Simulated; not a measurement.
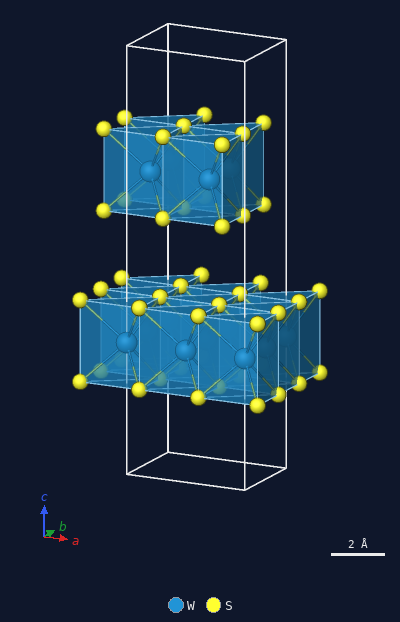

Fig. 1: The input geometry (polyhedral view of the 2 × 2 repeat of the cell, with the vacuum cut short, seen slightly off an axis; polyhedra are completed across the faces of the cell). An atom can appear more than once, as a periodic image.

# WS₂: geometry relaxation (part 1 of 2)

WS₂ (slab, 6 atoms in the cell), computed with DFT PBE+D3(BJ), scalar-relativistic, plane waves, PAW, PAW set soft_1, no spin polarisation.

The input holds or restrains some coordinates. Forces given for the steps count only the free coordinates.

Log
```
Engine: dft, aarch64-unknown-linux-gnu
Pseudopotentials: kind: paw
Pseudopotential: W, paw, valence charge 14, recommended cutoff 420 eV (normal), [file]
Pseudopotential: S, paw, valence charge 6, recommended cutoff 420 eV (normal), [file]
Functional definition: PBE
  parameter kappa = 0.804
  parameter beta = 0.06672455060314922
  exchange = pbe_x(kappa = kappa, mu = beta*pi^2/3)
  correlation = pbe_c(beta = beta)
Crystal: 6 atoms, lattice volume = 205.797 Å³
Basis set: ecut = 420 eV, 3979 PW (Γ), exchange–correlation on 48×48×320 points (8 copies of the dense FFT grid, shifted against one another)
Bands: 32, of which v1, the nominal top of the filled ones, is band 26 counted from 1 (25 counted from 0)
Symmetry: 1 space group operations
Space group: P1 (ITA 1), of the structure as read, at distance tolerance 5.9e-5 Å
k-points: 41 of 81 (time reversal used)
Non-local potential: W, projectors of the file, l = 0: 3, l = 1: 2, l = 2: 2, l = 3: 1
Non-local potential: S, projectors of the file, l = 0: 2, l = 1: 2, l = 2: 1
PAW form: soft (Blöchl's): semilocal exchange-correlation on the pseudo side does not see the compensation charge
PAW one-centre angular grid: W, 590 points (default); XC on 64 Gauss nodes
PAW one-centre angular grid: S, 110 points (default); XC on 64 Gauss nodes
Initial density: superposition of atomic densities (neutral atoms: chi_scale 0, normalization atom)
Initial wavefunctions: pseudopotential atomic-orbital guess
Functional: x = pbe(κ = 0.804, μ = 0.2195149727645171), c = pbe(β = 0.06672455060314922)
SCF iter   1: F=—  HF=-24387.995010 eV  |F-HF|=—  |Δ(HF+E_count)|=         —  Δρ=3.41e-2  dr2=2.71e0  ethr=3.10e-3  p=0.000 e·Å  D=3.45e-7 V/Å  ΔV_dip=-0.00 eV  dr2_dipole=7.91e-6  V_vac-E_F(+/−)=5.62/5.62 eV  ⟨swp⟩=9.9  Hψ=7944  notcnv=0
efield: sawtooth ramp at fractional position 0.8688 (placed from the atoms, in the widest stretch of the axis that holds none; the zero of the levels goes with the place), width 0.0400; the density the first Hamiltonian is built on has a dipole p = 0.000 e·Å; the dipole correction subtracts the counter field D = 3.45e-7 V/Å, which shifts the + side's vacuum level by -0.00 eV against the − side's; the planar-averaged density in the ramp window peaks in size at 4.9e-7 e/Å³
preconditioner: auto → none  [insulator: Δε(μ)=1.548 eV  Ē_g=8.731 eV  σ=0.050 eV  W_gap=1.00  n_scr=16 (ndim 8)  ℏωp=15.5 eV  f_vac=0.457  D(μ)=0.00/eV (n_scr^D=0)  ε∞_Penn≈4.2]
SCF iter   2: F=—  HF=-24387.262110 eV  |F-HF|=—  |Δ(HF+E_count)|=   7.33e-1  Δρ=1.50e-2  dr2=5.46e-1  ethr=3.10e-3  p=0.002 e·Å  D=1.87e-3 V/Å  ΔV_dip=-0.04 eV  dr2_dipole=5.17e-5  V_vac-E_F(+/−)=4.83/4.87 eV  ⟨swp⟩=4.0  Hψ=3631  notcnv=0  defer=65
SCF iter   3: F=—  HF=-24387.323189 eV  |F-HF|=—  |Δ(HF+E_count)|=   6.11e-2  Δρ=1.26e-2  dr2=9.58e-1  ethr=1.05e-3  p=-0.003 e·Å  D=-2.25e-3 V/Å  ΔV_dip=0.05 eV  dr2_dipole=7.50e-4  V_vac-E_F(+/−)=4.34/4.28 eV  ⟨swp⟩=4.4  Hψ=2890  notcnv=0  defer=69
SCF iter   4: F=—  HF=-24387.180170 eV  |F-HF|=—  |Δ(HF+E_count)|=   1.43e-1  Δρ=5.59e-3  dr2=7.35e-2  ethr=1.05e-3  p=0.005 e·Å  D=4.70e-3 V/Å  ΔV_dip=-0.11 eV  dr2_dipole=8.51e-4  V_vac-E_F(+/−)=4.55/4.66 eV  ⟨swp⟩=3.6  Hψ=2389  notcnv=0  defer=66
SCF iter   5: F=—  HF=-24387.227380 eV  |F-HF|=—  |Δ(HF+E_count)|=   4.72e-2  Δρ=4.76e-3  dr2=5.65e-1  ethr=1.41e-4  p=-0.016 e·Å  D=-1.44e-2 V/Å  ΔV_dip=0.34 eV  dr2_dipole=1.61e-2  V_vac-E_F(+/−)=5.22/4.88 eV  ⟨swp⟩=5.7  Hψ=3503  notcnv=0  defer=69  recentre
SCF iter   6: F=—  HF=-24387.172354 eV  |F-HF|=—  |Δ(HF+E_count)|=   5.50e-2  Δρ=7.40e-4  dr2=6.95e-4  ethr=1.41e-4  p=0.002 e·Å  D=1.76e-3 V/Å  ΔV_dip=-0.04 eV  dr2_dipole=2.58e-5  V_vac-E_F(+/−)=4.58/4.62 eV  ⟨swp⟩=4.2  Hψ=2798  notcnv=0  defer=66
SCF iter   7: F=—  HF=-24387.172921 eV  |F-HF|=—  |Δ(HF+E_count)|=   5.68e-4  Δρ=4.48e-4  dr2=3.55e-3  ethr=1.34e-6  p=-0.005 e·Å  D=-3.97e-3 V/Å  ΔV_dip=0.09 eV  dr2_dipole=1.56e-3  V_vac-E_F(+/−)=4.62/4.52 eV  ⟨swp⟩=3.9  Hψ=3327  notcnv=0  defer=66
SCF iter   8: F=—  HF=-24387.172532 eV  |F-HF|=—  |Δ(HF+E_count)|=   3.89e-4  Δρ=2.39e-4  dr2=5.87e-4  ethr=1.34e-6  p=0.003 e·Å  D=2.62e-3 V/Å  ΔV_dip=-0.06 eV  dr2_dipole=1.91e-4  V_vac-E_F(+/−)=4.55/4.61 eV  ⟨swp⟩=3.1  Hψ=2326  notcnv=0  defer=66
SCF iter   9: F=—  HF=-24387.172443 eV  |F-HF|=—  |Δ(HF+E_count)|=   8.91e-5  Δρ=9.34e-5  dr2=4.18e-5  ethr=1.13e-6  p=0.001 e·Å  D=1.28e-3 V/Å  ΔV_dip=-0.03 eV  dr2_dipole=2.14e-6  V_vac-E_F(+/−)=4.57/4.60 eV  ⟨swp⟩=2.0  Hψ=1651  notcnv=0  defer=64
SCF iter  10: F=—  HF=-24387.172367 eV  |F-HF|=—  |Δ(HF+E_count)|=   7.58e-5  Δρ=5.46e-5  dr2=1.31e-5  ethr=8.04e-8  p=0.001 e·Å  D=1.17e-3 V/Å  ΔV_dip=-0.03 eV  dr2_dipole=1.11e-7  V_vac-E_F(+/−)=4.58/4.61 eV  ⟨swp⟩=3.0  Hψ=2401  notcnv=0  defer=64
SCF iter  11: F=—  HF=-24387.172366 eV  |F-HF|=—  |Δ(HF+E_count)|=   1.52e-6  Δρ=2.61e-5  dr2=1.03e-6  ethr=2.53e-8  p=0.001 e·Å  D=1.15e-3 V/Å  ΔV_dip=-0.03 eV  dr2_dipole=1.01e-8  V_vac-E_F(+/−)=4.58/4.61 eV  ⟨swp⟩=2.0  Hψ=1631  notcnv=0  defer=64
SCF iter  12: F=-24387.172366 eV  HF=-24387.172366 eV  |F-HF|=1.49e-7  |Δ(HF+E_count)|=   1.16e-7  Δρ=8.31e-6  dr2=2.08e-7  ethr=4.33e-10  p=0.001 e·Å  D=1.15e-3 V/Å  ΔV_dip=-0.03 eV  dr2_dipole=1.05e-9  V_vac-E_F(+/−)=4.58/4.61 eV  ⟨swp⟩=13.6  Hψ=7962  notcnv=0
SCF 1 converged in 12 iterations: F = -24387.172366 eV  dr2 = 2.08e-7
  greatest PAW one-centre occupation: 0.999 electrons in one spin orbital (limit 2), on the W atom at site 3 (counted from 0), in its partial waves of l = 0
relax step   1: F+E_penalty+E_count = -24387.17236591 eV  Δ(F+E_penalty+E_count) = +0.000e0 eV  max|allowed force component| = 5.841e-2 eV/Å  Δτ_max = 0.0000 Å  (12 SCF iters, dr2 threshold 2.25e-7 eV, accepted)
Initial density: handed on by an earlier stage of this run
Initial wavefunctions: those handed on with the density
iter 1 solved again at ethr=3.29e-4 eV; its pass at ethr=3.10e-3 eV (dr2=1.71e-1 eV) is discarded
SCF iter   1: F=—  HF=-24387.201349 eV  |F-HF|=—  |Δ(HF+E_count)|=         —  Δρ=1.06e-2  dr2=1.75e-1  ethr=3.29e-4  p=0.001 e·Å  D=1.15e-3 V/Å  ΔV_dip=-0.03 eV  dr2_dipole=8.95e-3  V_vac-E_F(+/−)=4.54/4.56 eV  ⟨swp⟩=1.4  Hψ=6460  notcnv=0  defer=56
efield: sawtooth ramp at fractional position 0.8688 (handed on by an earlier solve), width 0.0400; the density the first Hamiltonian is built on has a dipole p = 0.001 e·Å; the dipole correction subtracts the counter field D = 1.15e-3 V/Å, which shifts the + side's vacuum level by -0.03 eV against the − side's; the planar-averaged density in the ramp window peaks in size at 3.3e-7 e/Å³
preconditioner: auto → none  [insulator: Δε(μ)=1.509 eV  Ē_g=8.413 eV  σ=0.050 eV  W_gap=1.00  n_scr=16 (ndim 8)  ℏωp=15.5 eV  f_vac=0.473  D(μ)=0.00/eV (n_scr^D=0)  ε∞_Penn≈4.4]
SCF iter   2: F=—  HF=-24387.295347 eV  |F-HF|=—  |Δ(HF+E_count)|=   9.40e-2  Δρ=6.81e-3  dr2=1.03e0  ethr=3.29e-4  p=0.073 e·Å  D=6.39e-2 V/Å  ΔV_dip=-1.52 eV  dr2_dipole=2.42e-1  V_vac-E_F(+/−)=3.50/5.02 eV  ⟨swp⟩=4.7  Hψ=4194  notcnv=0  defer=58  recentre
SCF iter   3: F=—  HF=-24387.198524 eV  |F-HF|=—  |Δ(HF+E_count)|=   9.68e-2  Δρ=8.10e-3  dr2=1.84e-1  ethr=3.29e-4  p=-0.014 e·Å  D=-1.27e-2 V/Å  ΔV_dip=0.30 eV  dr2_dipole=2.91e-2  V_vac-E_F(+/−)=4.79/4.49 eV  ⟨swp⟩=4.3  Hψ=3848  notcnv=0  defer=61
SCF iter   4: F=—  HF=-24387.179576 eV  |F-HF|=—  |Δ(HF+E_count)|=   1.89e-2  Δρ=4.87e-3  dr2=2.27e-2  ethr=3.29e-4  p=0.008 e·Å  D=7.37e-3 V/Å  ΔV_dip=-0.18 eV  dr2_dipole=1.89e-4  V_vac-E_F(+/−)=4.44/4.61 eV  ⟨swp⟩=3.3  Hψ=2579  notcnv=0  defer=63
SCF iter   5: F=—  HF=-24387.178861 eV  |F-HF|=—  |Δ(HF+E_count)|=   7.15e-4  Δρ=1.29e-3  dr2=3.27e-3  ethr=4.37e-5  p=-0.002 e·Å  D=-1.71e-3 V/Å  ΔV_dip=0.04 eV  dr2_dipole=5.81e-4  V_vac-E_F(+/−)=4.55/4.51 eV  ⟨swp⟩=2.8  Hψ=2521  notcnv=0  defer=63
SCF iter   6: F=—  HF=-24387.178435 eV  |F-HF|=—  |Δ(HF+E_count)|=   4.26e-4  Δρ=6.50e-4  dr2=8.56e-4  ethr=6.29e-6  p=0.004 e·Å  D=3.41e-3 V/Å  ΔV_dip=-0.08 eV  dr2_dipole=1.88e-4  V_vac-E_F(+/−)=4.52/4.60 eV  ⟨swp⟩=2.5  Hψ=2311  notcnv=0  defer=63
SCF iter   7: F=—  HF=-24387.178381 eV  |F-HF|=—  |Δ(HF+E_count)|=   5.40e-5  Δρ=2.45e-4  dr2=1.04e-4  ethr=1.65e-6  p=0.003 e·Å  D=2.30e-3 V/Å  ΔV_dip=-0.05 eV  dr2_dipole=7.20e-6  V_vac-E_F(+/−)=4.52/4.57 eV  ⟨swp⟩=2.2  Hψ=1897  notcnv=0  defer=63
SCF iter   8: F=—  HF=-24387.178275 eV  |F-HF|=—  |Δ(HF+E_count)|=   1.06e-4  Δρ=1.18e-4  dr2=1.95e-5  ethr=2.01e-7  p=0.002 e·Å  D=1.81e-3 V/Å  ΔV_dip=-0.04 eV  dr2_dipole=2.77e-9  V_vac-E_F(+/−)=4.53/4.57 eV  ⟨swp⟩=2.1  Hψ=1821  notcnv=0  defer=63
SCF iter   9: F=—  HF=-24387.178272 eV  |F-HF|=—  |Δ(HF+E_count)|=   2.88e-6  Δρ=2.43e-5  dr2=9.64e-7  ethr=3.75e-8  p=0.002 e·Å  D=1.76e-3 V/Å  ΔV_dip=-0.04 eV  dr2_dipole=1.16e-7  V_vac-E_F(+/−)=4.53/4.57 eV  ⟨swp⟩=2.0  Hψ=1967  notcnv=0  defer=63
SCF iter  10: F=-24387.178272 eV  HF=-24387.178272 eV  |F-HF|=1.91e-8  |Δ(HF+E_count)|=   2.78e-9  Δρ=8.67e-6  dr2=5.50e-8  ethr=4.10e-10  p=0.002 e·Å  D=1.77e-3 V/Å  ΔV_dip=-0.04 eV  dr2_dipole=2.44e-12  V_vac-E_F(+/−)=4.53/4.57 eV  ⟨swp⟩=14.4  Hψ=7424  notcnv=0
SCF 2 converged in 10 iterations: F = -24387.178272 eV  dr2 = 5.50e-8
relax step   2: F+E_penalty+E_count = -24387.17827183 eV  Δ(F+E_penalty+E_count) = -5.906e-3 eV  max|allowed force component| = 1.074e-1 eV/Å  Δτ_max = 0.1950 Å  (10 SCF iters, dr2 threshold 2.13e-7 eV, accepted)
SCF iter   1: F=—  HF=-24387.179441 eV  |F-HF|=—  |Δ(HF+E_count)|=         —  Δρ=1.33e-3  dr2=2.71e-3  ethr=5.00e-5  p=0.002 e·Å  D=1.77e-3 V/Å  ΔV_dip=-0.04 eV  dr2_dipole=1.03e-4  V_vac-E_F(+/−)=4.53/4.57 eV  ⟨swp⟩=3.2  Hψ=3480  notcnv=0  defer=64
efield: sawtooth ramp at fractional position 0.8688 (handed on by an earlier solve), width 0.0400; the density the first Hamiltonian is built on has a dipole p = 0.002 e·Å; the dipole correction subtracts the counter field D = 1.77e-3 V/Å, which shifts the + side's vacuum level by -0.04 eV against the − side's; the planar-averaged density in the ramp window peaks in size at 5.5e-7 e/Å³
preconditioner: auto → none  [insulator: Δε(μ)=1.507 eV  Ē_g=8.414 eV  σ=0.050 eV  W_gap=1.00  n_scr=16 (ndim 8)  ℏωp=15.5 eV  f_vac=0.471  D(μ)=0.00/eV (n_scr^D=0)  ε∞_Penn≈4.4]
SCF iter   2: F=—  HF=-24387.180721 eV  |F-HF|=—  |Δ(HF+E_count)|=   1.28e-3  Δρ=8.35e-4  dr2=1.56e-2  ethr=5.22e-6  p=-0.006 e·Å  D=-4.95e-3 V/Å  ΔV_dip=0.12 eV  dr2_dipole=2.58e-3  V_vac-E_F(+/−)=4.66/4.54 eV  ⟨swp⟩=2.3  Hψ=2347  notcnv=0  defer=64  recentre
SCF iter   3: F=—  HF=-24387.179355 eV  |F-HF|=—  |Δ(HF+E_count)|=   1.37e-3  Δρ=1.01e-3  dr2=3.08e-3  ethr=5.22e-6  p=0.004 e·Å  D=3.24e-3 V/Å  ΔV_dip=-0.08 eV  dr2_dipole=3.60e-4  V_vac-E_F(+/−)=4.51/4.58 eV  ⟨swp⟩=2.7  Hψ=2082  notcnv=0  defer=64
SCF iter   4: F=—  HF=-24387.179057 eV  |F-HF|=—  |Δ(HF+E_count)|=   2.98e-4  Δρ=6.05e-4  dr2=3.44e-4  ethr=5.22e-6  p=0.001 e·Å  D=9.65e-4 V/Å  ΔV_dip=-0.02 eV  dr2_dipole=4.52e-6  V_vac-E_F(+/−)=4.54/4.56 eV  ⟨swp⟩=2.0  Hψ=1504  notcnv=0  defer=64
SCF iter   5: F=—  HF=-24387.178978 eV  |F-HF|=—  |Δ(HF+E_count)|=   7.91e-5  Δρ=1.58e-4  dr2=4.35e-5  ethr=6.61e-7  p=0.002 e·Å  D=2.04e-3 V/Å  ΔV_dip=-0.05 eV  dr2_dipole=7.92e-6  V_vac-E_F(+/−)=4.53/4.58 eV  ⟨swp⟩=2.0  Hψ=2284  notcnv=0  defer=64
SCF iter   6: F=—  HF=-24387.178974 eV  |F-HF|=—  |Δ(HF+E_count)|=   4.30e-6  Δρ=1.09e-4  dr2=2.15e-5  ethr=8.36e-8  p=0.002 e·Å  D=1.48e-3 V/Å  ΔV_dip=-0.04 eV  dr2_dipole=2.87e-6  V_vac-E_F(+/−)=4.53/4.57 eV  ⟨swp⟩=2.4  Hψ=1986  notcnv=0  defer=64
SCF iter   7: F=—  HF=-24387.178972 eV  |F-HF|=—  |Δ(HF+E_count)|=   2.04e-6  Δρ=3.80e-5  dr2=1.42e-6  ethr=4.14e-8  p=0.002 e·Å  D=1.59e-3 V/Å  ΔV_dip=-0.04 eV  dr2_dipole=1.67e-7  V_vac-E_F(+/−)=4.53/4.57 eV  ⟨swp⟩=2.4  Hψ=2199  notcnv=0  defer=64
SCF iter   8: F=-24387.178972 eV  HF=-24387.178972 eV  |F-HF|=9.89e-8  |Δ(HF+E_count)|=   9.11e-8  Δρ=1.39e-5  dr2=2.59e-7  ethr=1.39e-9  p=0.002 e·Å  D=1.64e-3 V/Å  ΔV_dip=-0.04 eV  dr2_dipole=1.06e-8  V_vac-E_F(+/−)=4.53/4.57 eV  ⟨swp⟩=12.4  Hψ=6501  notcnv=0
SCF 3 converged in 8 iterations: F = -24387.178972 eV  dr2 = 2.59e-7
relax step   3: F+E_penalty+E_count = -24387.17897164 eV  Δ(F+E_penalty+E_count) = -6.998e-4 eV  max|allowed force component| = 1.240e-2 eV/Å  Δτ_max = 0.0249 Å  (8 SCF iters, dr2 threshold 7.21e-7 eV, accepted)
SCF iter   1: F=—  HF=-24387.179111 eV  |F-HF|=—  |Δ(HF+E_count)|=         —  Δρ=4.02e-4  dr2=2.48e-4  ethr=4.78e-6  p=0.002 e·Å  D=1.64e-3 V/Å  ΔV_dip=-0.04 eV  dr2_dipole=1.64e-5  V_vac-E_F(+/−)=4.53/4.57 eV  ⟨swp⟩=3.2  Hψ=3300  notcnv=0  defer=61
efield: sawtooth ramp at fractional position 0.8688 (handed on by an earlier solve), width 0.0400; the density the first Hamiltonian is built on has a dipole p = 0.002 e·Å; the dipole correction subtracts the counter field D = 1.64e-3 V/Å, which shifts the + side's vacuum level by -0.04 eV against the − side's; the planar-averaged density in the ramp window peaks in size at 4.6e-7 e/Å³
preconditioner: auto → none  [insulator: Δε(μ)=1.504 eV  Ē_g=8.417 eV  σ=0.050 eV  W_gap=1.00  n_scr=16 (ndim 8)  ℏωp=15.5 eV  f_vac=0.472  D(μ)=0.00/eV (n_scr^D=0)  ε∞_Penn≈4.4]
SCF iter   2: F=—  HF=-24387.179238 eV  |F-HF|=—  |Δ(HF+E_count)|=   1.26e-4  Δρ=2.55e-4  dr2=1.39e-3  ethr=4.78e-7  p=0.005 e·Å  D=4.33e-3 V/Å  ΔV_dip=-0.10 eV  dr2_dipole=4.31e-4  V_vac-E_F(+/−)=4.49/4.59 eV  ⟨swp⟩=2.5  Hψ=2266  notcnv=0  defer=61
SCF iter   3: F=—  HF=-24387.179157 eV  |F-HF|=—  |Δ(HF+E_count)|=   8.10e-5  Δρ=2.54e-4  dr2=7.14e-4  ethr=4.78e-7  p=-0.000 e·Å  D=-5.79e-5 V/Å  ΔV_dip=0.00 eV  dr2_dipole=2.30e-4  V_vac-E_F(+/−)=4.55/4.55 eV  ⟨swp⟩=3.0  Hψ=2346  notcnv=0  defer=61
SCF iter   4: F=—  HF=-24387.179091 eV  |F-HF|=—  |Δ(HF+E_count)|=   6.55e-5  Δρ=1.28e-4  dr2=1.63e-4  ethr=4.78e-7  p=0.001 e·Å  D=1.24e-3 V/Å  ΔV_dip=-0.03 eV  dr2_dipole=1.75e-5  V_vac-E_F(+/−)=4.54/4.57 eV  ⟨swp⟩=2.0  Hψ=1617  notcnv=0  defer=61
SCF iter   5: F=—  HF=-24387.179078 eV  |F-HF|=—  |Δ(HF+E_count)|=   1.37e-5  Δρ=4.95e-5  dr2=1.02e-5  ethr=3.13e-7  p=0.002 e·Å  D=1.43e-3 V/Å  ΔV_dip=-0.03 eV  dr2_dipole=5.08e-6  V_vac-E_F(+/−)=4.53/4.56 eV  ⟨swp⟩=2.0  Hψ=1500  notcnv=0  defer=61
SCF iter   6: F=—  HF=-24387.179095 eV  |F-HF|=—  |Δ(HF+E_count)|=   1.75e-5  Δρ=2.73e-5  dr2=3.23e-6  ethr=1.96e-8  p=0.002 e·Å  D=1.73e-3 V/Å  ΔV_dip=-0.04 eV  dr2_dipole=7.70e-8  V_vac-E_F(+/−)=4.53/4.57 eV  ⟨swp⟩=2.4  Hψ=1956  notcnv=0  defer=61
SCF iter   7: F=—  HF=-24387.179005 eV  |F-HF|=—  |Δ(HF+E_count)|=   9.05e-5  Δρ=9.38e-6  dr2=1.48e-7  ethr=6.21e-9  p=0.002 e·Å  D=1.70e-3 V/Å  ΔV_dip=-0.04 eV  dr2_dipole=6.68e-10  V_vac-E_F(+/−)=4.53/4.57 eV  ⟨swp⟩=2.0  Hψ=1671  notcnv=0  defer=61
SCF iter   8: F=—  HF=-24387.179005 eV  |F-HF|=—  |Δ(HF+E_count)|=   4.65e-9  Δρ=2.88e-6  dr2=2.12e-8  ethr=2.84e-10  p=0.002 e·Å  D=1.70e-3 V/Å  ΔV_dip=-0.04 eV  dr2_dipole=5.60e-10  V_vac-E_F(+/−)=4.53/4.57 eV  ⟨swp⟩=2.0  Hψ=2157  notcnv=0  defer=61
SCF iter   9: F=—  HF=-24387.179005 eV  |F-HF|=—  |Δ(HF+E_count)|=  3.78e-10  Δρ=1.88e-6  dr2=2.36e-8  ethr=1.85e-11  p=0.002 e·Å  D=1.69e-3 V/Å  ΔV_dip=-0.04 eV  dr2_dipole=4.61e-13  V_vac-E_F(+/−)=4.53/4.57 eV  ⟨swp⟩=11.9  Hψ=6682  notcnv=0
SCF iter  10: F=-24387.179005 eV  HF=-24387.179005 eV  |F-HF|=3.09e-10  |Δ(HF+E_count)|=   3.40e-9  Δρ=5.82e-7  dr2=6.62e-10  ethr=1.85e-11  p=0.002 e·Å  D=1.69e-3 V/Å  ΔV_dip=-0.04 eV  dr2_dipole=1.30e-11  V_vac-E_F(+/−)=4.53/4.57 eV  ⟨swp⟩=4.0  Hψ=5184  notcnv=0
SCF 4 converged in 10 iterations: F = -24387.179005 eV  dr2 = 6.62e-10
relax step   4: F+E_penalty+E_count = -24387.17900470 eV  Δ(F+E_penalty+E_count) = -3.306e-5 eV  max|allowed force component| = 1.074e-3 eV/Å  Δτ_max = 0.0073 Å  (10 SCF iters, accepted)
```

A run of the PBE+D3(BJ) relaxation behind this (6 atoms in its input) needed 2.8 min (wall time) on one thread of Arm Neoverse V1, with a peak memory of 0.5 GiB. Launch command: `dft run input.yaml --threads 1 --pin off --max-ram 3072MiB --backend cpu --events-out ev --progress --plain --runs-dir out`. The host was shared with other jobs. The program was a development build.
